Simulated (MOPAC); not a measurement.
**C2H5S2 (SMILES [CH2]SSC): PM7**

What is the adiabatic ionisation energy of C2H5S2 at PM7? 

Program for the calculation: MOPAC 23.2.5.

13 further runs of the same task are left out: 1 that didn't finish, 12 set aside as unsound or not needed.

**1. The molecule**

C2H5S2: 9 atoms, total charge 0, spin state doublet. As SMILES, `[CH2]SSC`. All atoms were displaced at random from a relaxed shape. The run starts from this shape.

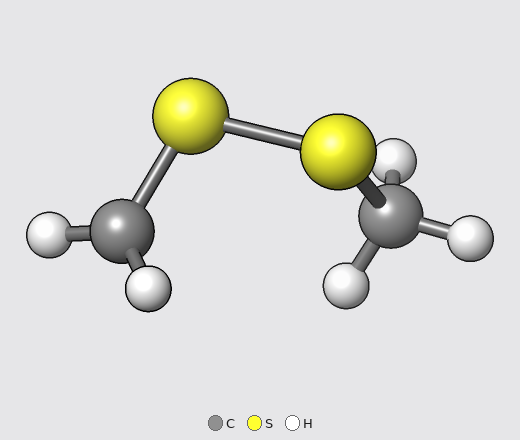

The structure, seen from a chosen angle (carbon grey, sulfur yellow, hydrogen white).

**2. A structure relaxation at PM7**

File c2h5s2.mop:

```
PM7 CYCLES=300 GNORM=0.05 PRECISE BONDS DOUBLET UHF DISP AUX(PRECISION=6) THREADS=1
C2H5S2 charge 0
[CH2]SSC
C     -0.275161 1     1.473287 1    -1.322952 1
S      1.222905 1     0.807128 1    -0.794222 1
S      0.899812 1     0.311674 1     1.144556 1
C      0.026314 1    -1.267133 1     0.995096 1
H     -0.401270 1     1.523923 1    -2.381382 1
H     -0.947345 1     1.895526 1    -0.619666 1
H     -0.906301 1    -1.154521 1     0.444993 1
H      0.670914 1    -2.026178 1     0.515053 1
H     -0.195241 1    -1.590924 1     2.007456 1
```

The run is started by

```
$ mopac c2h5s2.mop
```

c2h5s2.out:

```text
MOPAC v23.2.5
PM7 CALCULATION RESULTS
[...]
 *  GNORM      - EXIT WHEN GRADIENT NORM DROPS BELOW 0.050
[...]
           Empirical Formula: C2 H5 S2  =     9 atoms
      MOLECULAR POINT GROUP   :   C1
[...]
 CYCLE:     1 TIME:   0.016 TIME LEFT:  2.00D  GRAD.:    48.217 HEAT:  26.04433
[...]
 CYCLE:    47 TIME:   0.004 TIME LEFT:  2.00D  GRAD.:     0.039 HEAT:  22.28432
[...]
     SCF FIELD WAS ACHIEVED
[...]
                              SUM =         22.28432 KCAL/MOL = FINAL HEAT OF FORMATION
          TOTAL ENERGY            =       -665.95010 EV
          ELECTRONIC ENERGY       =      -2048.56876 EV
          CORE-CORE REPULSION     =       1382.61865 EV
          COSMO AREA              =        123.37 SQUARE ANGSTROMS
          COSMO VOLUME            =        112.49 CUBIC ANGSTROMS
          GRADIENT NORM           =          0.03850          =       0.01283 PER ATOM
          IONIZATION POTENTIAL    =          8.323282 EV
          ALPHA SOMO LUMO (EV)    =         -8.323 -0.900
          BETA  SOMO LUMO (EV)    =         -8.945 -0.853
          NO. OF ALPHA ELECTRONS  =         13
          NO. OF BETA  ELECTRONS  =         12
          MOLECULAR WEIGHT        =         93.1815         POINT GROUP:  C1
[...]
                             CARTESIAN COORDINATES
   1    C       -0.194153560     1.567266434    -1.405843657
   2    S        1.159360579     0.847663011    -0.805821572
   3    S        0.895287606     0.263866313     1.104508298
   4    C        0.042309195    -1.339285377     1.115998287
   5    H       -0.188756516     1.943356398    -2.414566472
   6    H       -1.123023049     1.728213489    -0.896623739
   7    H       -0.975516917    -1.277829817     0.716357492
   8    H        0.585572280    -2.111021000     0.559185706
   9    H       -0.028476902    -1.669224497     2.162171831
           Empirical Formula: C2 H5 S2  =     9 atoms
      MOLECULAR POINT GROUP   :   C1
[...]
              NET ATOMIC CHARGES AND DIPOLE CONTRIBUTIONS
  ATOM NO.   TYPE          CHARGE      No. of ELECS.   s-Pop       p-Pop       d-Pop
    1          C          -0.508005        4.5080     1.12211     3.38590
    2          S           0.176038        5.8240     1.87274     3.73560     0.21563
    3          S          -0.027889        6.0279     1.90697     3.97077     0.15015
    4          C          -0.506353        4.5064     1.07545     3.43090
    5          H           0.179950        0.8201     0.82005
    6          H           0.173408        0.8266     0.82659
    7          H           0.166373        0.8336     0.83363
    8          H           0.169544        0.8305     0.83046
    9          H           0.176935        0.8231     0.82307
 DIPOLE           X         Y         Z       TOTAL
 POINT-CHG.    -0.194    -0.925    -0.082     0.949
 HYBRID        -1.252    -0.295    -0.164     1.296
 SUM           -1.446    -1.220    -0.246     1.908
[...]
                    (S**2)  =    0.770904
[...]
 * JOB ENDED NORMALLY *
[...]
```

Run time: 0.45 s. Hardware: 1 thread of Arm Neoverse N1, shared host.

Steps, from the record of the run:

```
step  energy from the first frame kept (eV)  largest force (eV/Å)
   0                                 0.0000                1.5951
   2                                -0.0734                0.9086
   4                                -0.1119                0.4181
   6                                -0.1226                0.2621
   8                                -0.1295                0.1842
  10                                -0.1369                0.1928
  12                                -0.1434                0.1385
  14                                -0.1468                0.0944
  16                                -0.1500                0.0867
  18                                -0.1560                0.1681
  20                                -0.1603                0.1049
  22                                -0.1612                0.0366
  24                                -0.1617                0.0387
  26                                -0.1621                0.0207
  28                                -0.1622                0.0071
  30                                -0.1622                0.0069
  32                                -0.1623                0.0202
  34                                -0.1627                0.0386
  36                                -0.1629                0.0273
  38                                -0.1630                0.0106
  40                                -0.1630                0.0028
  42                                -0.1630                0.0019
  44                                -0.1630                0.0019
  46                                -0.1631                0.0010
```

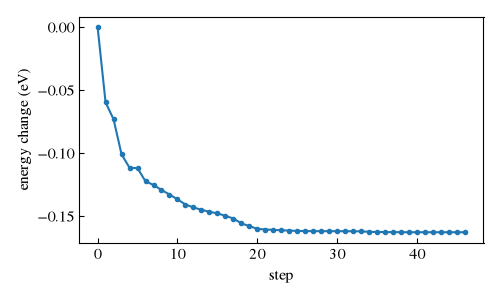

Energy along the run.

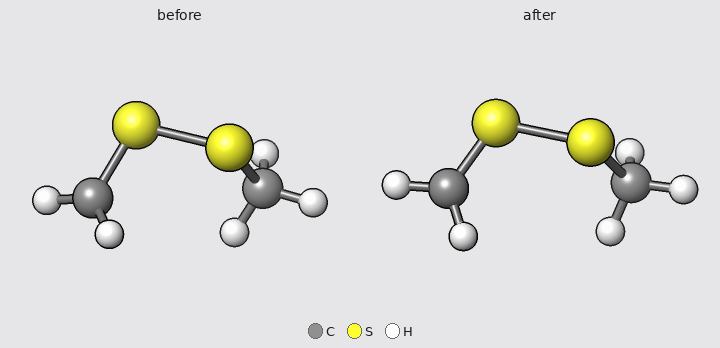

Before and after, at one scale.

After the run. Bond lengths: C1–S2 1.646 Å, S2–S3 2.015 Å, S3–C4 1.816 Å, C1–H5 1.077 Å, C1–H6 1.071 Å, C4–H7 1.095 Å, C4–H8 1.096 Å, C4–H9 1.099 Å. Some angles: C1–S2–S3 111.4°, S2–S3–C4 108.9°, S2–C1–H5 119.3°, S2–C1–H6 127.2°, S3–C4–H7 112.6°, S3–C4–H8 112.7°, S3–C4–H9 107.5°, H5–C1–H6 113.4°, H7–C4–H8 108.4°, H7–C4–H9 107.7°.

**3. The singlet cation: a geometry optimisation at PM7**

File job.mop:

```
CHARGE=1 DISP GNORM=0.05 CYCLES=300 PM7 AUX(PRECISION=6) THREADS=1
C2H5S2 charge 1

C     -0.194154 +1     1.567266 +1    -1.405844 +1
S      1.159361 +1     0.847663 +1    -0.805822 +1
S      0.895288 +1     0.263866 +1     1.104508 +1
C      0.042309 +1    -1.339285 +1     1.115998 +1
H     -0.188757 +1     1.943356 +1    -2.414566 +1
H     -1.123023 +1     1.728213 +1    -0.896624 +1
H     -0.975517 +1    -1.277830 +1     0.716357 +1
H      0.585572 +1    -2.111021 +1     0.559186 +1
H     -0.028477 +1    -1.669224 +1     2.162172 +1
```

The run is started by

```
$ mopac job.mop
```

job.out:

```text
MOPAC v23.2.5
PM7 CALCULATION RESULTS
[...]
 *  GNORM      - EXIT WHEN GRADIENT NORM DROPS BELOW 0.050
[...]
           Empirical Formula: C2 H5 S2  =     9 atoms
      MOLECULAR POINT GROUP   :   C1
[...]
 CYCLE:     1 TIME:   0.008 TIME LEFT:  2.00D  GRAD.:    84.513 HEAT:  203.9073
[...]
 CYCLE:    82 TIME:   0.004 TIME LEFT:  2.00D  GRAD.:     0.021 HEAT:  196.0216
[...]
     SCF FIELD WAS ACHIEVED
[...]
                              SUM =        196.02155 KCAL/MOL = FINAL HEAT OF FORMATION
          TOTAL ENERGY            =       -658.41751 EV
          ELECTRONIC ENERGY       =      -2064.21065 EV
          CORE-CORE REPULSION     =       1405.79314 EV
          COSMO AREA              =        121.03 SQUARE ANGSTROMS
          COSMO VOLUME            =        110.19 CUBIC ANGSTROMS
          GRADIENT NORM           =          0.02086          =       0.00695 PER ATOM
          IONIZATION POTENTIAL    =         14.305897 EV
          HOMO LUMO ENERGIES (EV) =        -14.306 -6.699
          NO. OF FILLED LEVELS    =         12
          MOLECULAR WEIGHT        =         93.1815         POINT GROUP:  Cs
[...]
                             CARTESIAN COORDINATES
   1    C       -0.156722613     1.225712862    -1.461761301
   2    S        1.060406672     1.283191591    -0.519853098
   3    S        1.220764943     0.011479914     0.953974736
   4    C       -0.119103430    -1.156855012     1.085875501
   5    H       -0.283687027     1.926878862    -2.307652265
   6    H       -1.035738582     0.576534976    -1.499729378
   7    H       -1.106127097    -0.710820013     1.299483884
   8    H       -0.238556834    -1.829435417     0.218784838
   9    H        0.084330330    -1.833267844     1.948807873
           Empirical Formula: C2 H5 S2  =     9 atoms
      MOLECULAR POINT GROUP   :   Cs
[...]
              NET ATOMIC CHARGES AND DIPOLE CONTRIBUTIONS
  ATOM NO.   TYPE          CHARGE      No. of ELECS.   s-Pop       p-Pop       d-Pop
    1          C          -0.572761        4.5728     1.12124     3.45152
    2          S           0.812155        5.1878     1.81434     3.09003     0.28347
    3          S           0.197399        5.8026     1.89149     3.73491     0.17620
    4          C          -0.570612        4.5706     1.07888     3.49174
    5          H           0.255840        0.7442     0.74416
    6          H           0.231420        0.7686     0.76858
    7          H           0.207422        0.7926     0.79258
    8          H           0.207128        0.7929     0.79287
    9          H           0.232009        0.7680     0.76799
 DIPOLE           X         Y         Z       TOTAL
 POINT-CHG.    -0.159     1.168    -1.364     1.802
 HYBRID        -1.351    -1.173     0.127     1.794
 SUM           -1.510    -0.006    -1.237     1.952
[...]
 * JOB ENDED NORMALLY *
[...]
```

Run time: 0.45 s. Hardware: 1 thread of Arm Neoverse N1, shared host.

Steps, from the record of the run:

```
step  energy from the first frame kept (eV)  largest force (eV/Å)
   0                                 0.0000                2.7300
   4                                -0.1317                0.4242
   8                                -0.1443                0.1641
  12                                -0.1646                0.1696
  16                                -0.1974                0.2997
  20                                -0.2644                0.3934
  24                                -0.2959                0.1398
  28                                -0.3136                0.1072
  32                                -0.3218                0.0734
  36                                -0.3276                0.0703
  40                                -0.3303                0.0801
  44                                -0.3315                0.0256
  48                                -0.3328                0.1239
  52                                -0.3358                0.1028
  56                                -0.3391                0.0303
  60                                -0.3408                0.0252
  64                                -0.3416                0.0195
  68                                -0.3418                0.0503
  72                                -0.3420                0.0033
  76                                -0.3418                0.0430
  80                                -0.3420                0.0020
  81                                -0.3420                0.0006
```

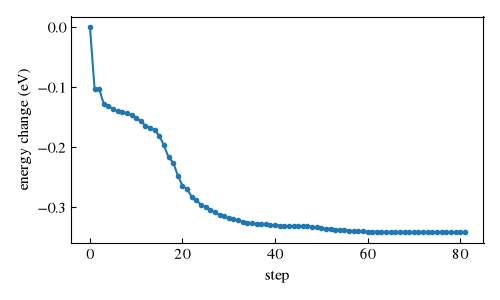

Energy along the run.

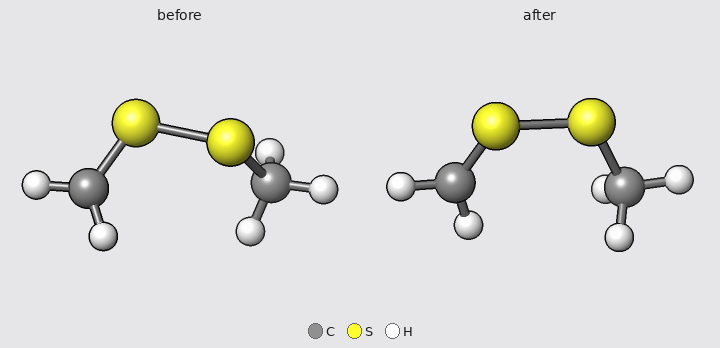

Before and after, at one scale.

After the run. Bond lengths: C1–S2 1.540 Å, S2–S3 1.953 Å, S3–C4 1.783 Å, C1–H5 1.106 Å, C1–H6 1.093 Å, C4–H7 1.104 Å, C4–H8 1.104 Å, C4–H9 1.115 Å. Some angles: C1–S2–S3 120.1°, S2–S3–C4 114.9°, S2–C1–H5 122.3°, S2–C1–H6 132.7°, S3–C4–H7 114.9°, S3–C4–H8 115.0°, S3–C4–H9 108.5°, H5–C1–H6 104.9°, H7–C4–H8 107.5°, H7–C4–H9 105.0°.

**4. Results**

At PM7:

| quantity | value |
| --- | --- |
| run 1, PM7: total energy at the end | -24.47321 Eh |
| run 1, PM7: dipole moment | 1.91 D |
| run 1, PM7: HOMO energy (over α and β) | -8.32 eV |
| run 1, PM7: LUMO energy (over α and β) | -0.90 eV |
| run 1, PM7: dispersion energy | -1.88 kJ/mol |
| run 1, PM7: heat of formation | 22.3 kcal/mol |
| run 1, PM7: ⟨S²⟩ | 0.771 |
| singlet cation: total energy at the end | -24.19640 Eh |
| singlet cation: HOMO energy | -14.31 eV |
| singlet cation: LUMO energy | -6.70 eV |
| singlet cation: HOMO–LUMO gap | 7.61 eV |
| singlet cation: dispersion energy | -1.75 kJ/mol |
| singlet cation: heat of formation | 196.0 kcal/mol |
| adiabatic ionisation energy (to the singlet cation, no zero-point term) | 7.534 eV |

What this shows: The adiabatic ionisation energy (to the singlet cation, no zero-point term) is 7.53 eV (727 kJ/mol). The optimisation (run 1, PM7) took 46 steps and changed the energy by -0.163 eV. The optimisation (singlet cation) took 81 steps and changed the energy by -0.342 eV.
